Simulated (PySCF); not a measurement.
**Atomic calculation for Sn⁺**

- system: Sn⁺, configuration 1s2 2s2 2p6 3s2 3p6 3d10 4s2 4p6 4d10 5s2 5p1, multiplicity 2.
- method: unrestricted wB97M-V, aug-cc-pVQZ-PP with ECP28, scalar-relativistic core potential (PySCF)

Input file:
```python
from pyscf import gto, scf, dft, mp, cc
mol = gto.M(atom="Sn 0 0 0", charge=1, spin=1, symmetry="D2h",
            basis="aug-cc-pVQZ-PP",
            ecp="aug-cc-pVQZ-PP")
mf = dft.UKS(mol, xc="WB97M_V")
mf.irrep_nelec = {'Ag': (4, 4), 'B1g': (1, 1), 'B2g': (1, 1), 'B3g': (1, 1), 'B1u': (1, 1), 'B2u': (2, 1), 'B3u': (1, 1)}
mf.kernel()
```

The script is an equivalent of what the driver set up; the driver started from orbitals of its own, so the log can be shorter than this script's would be, and it computed the properties (radii, ⟨L²⟩, response) afterwards. It held the occupations shell by shell, which the script's counts by irreducible representation don't always enforce.

Output (extracts):
```
damping factor = 0
level_shift factor = 0
DIIS = <class 'pyscf.scf.diis.CDIIS'>
diis_start_cycle = 1
diis_space = 10
diis_damp = 0
SCF conv_tol = 1e-09
SCF conv_tol_grad = None
number electrons alpha = 11  beta = 10
XC functionals = WB97M_V
    N. Mardirossian and M. Head-Gordon.,  J. Chem. Phys. 144, 214110 (2016)
NLC functional = WB97M_V
cycle= 1 E= -213.942145217047  delta_E= -0.00595  |g|= 0.0215  |ddm|= 0.61
cycle= 2 E= -213.942377207894  delta_E= -0.000232  |g|= 0.00842  |ddm|= 0.128
cycle= 3 E= -213.942399769406  delta_E= -2.26e-05  |g|= 0.00285  |ddm|= 0.0181
cycle= 4 E= -213.942403083628  delta_E= -3.31e-06  |g|= 0.000177  |ddm|= 0.0122
cycle= 5 E= -213.942403118969  delta_E= -3.53e-08  |g|= 1.64e-05  |ddm|= 0.00101
cycle= 6 E= -213.942403119371  delta_E= -4.02e-10  |g|= 1.33e-06  |ddm|= 0.000106
converged SCF energy = -213.942403119371  <S^2> = 0.75254443  2S+1 = 2.0025428
```

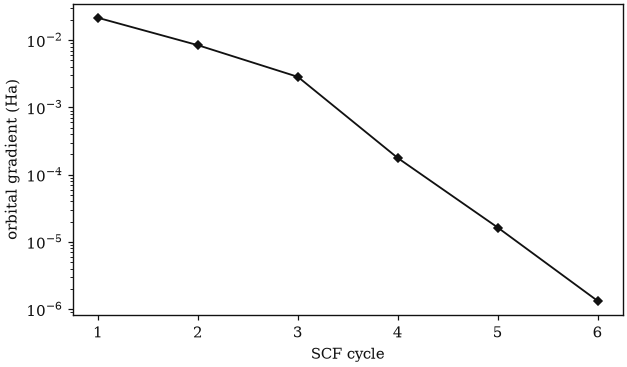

Figure 1. Convergence: orbital gradient against the SCF cycle. The residual falls at every step. It goes from 0.021 to 1.3×10⁻⁶ in 6 steps.

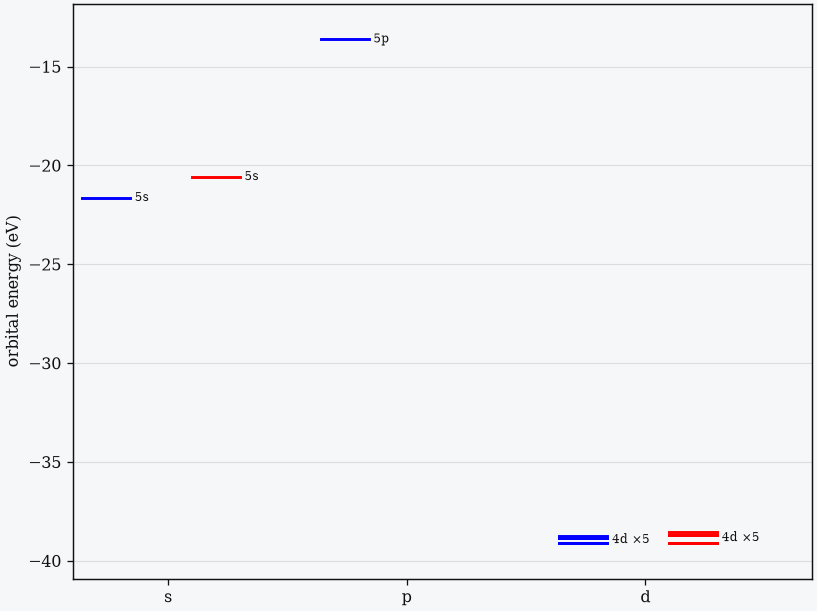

Figure 2. Orbital energies of the mean field, from the top down to −39.1 eV, by angular momentum, α spin at the left of each column and β at the right; ×n counts the orbitals under one label. The highest filled orbital is 5p α at −13.6 eV, the lowest empty one p α at −7.54 eV.

Summary:

- outcome: converged
- total energy (valence electrons, under a core potential): −213.942403 hartree
- ⟨S²⟩: 0.753
- ⟨L²⟩: 2.01
- SCF iterations: 6
- hardware: 1 CPU thread, shared host
- CPU time: 2.1 s (integrals apart)
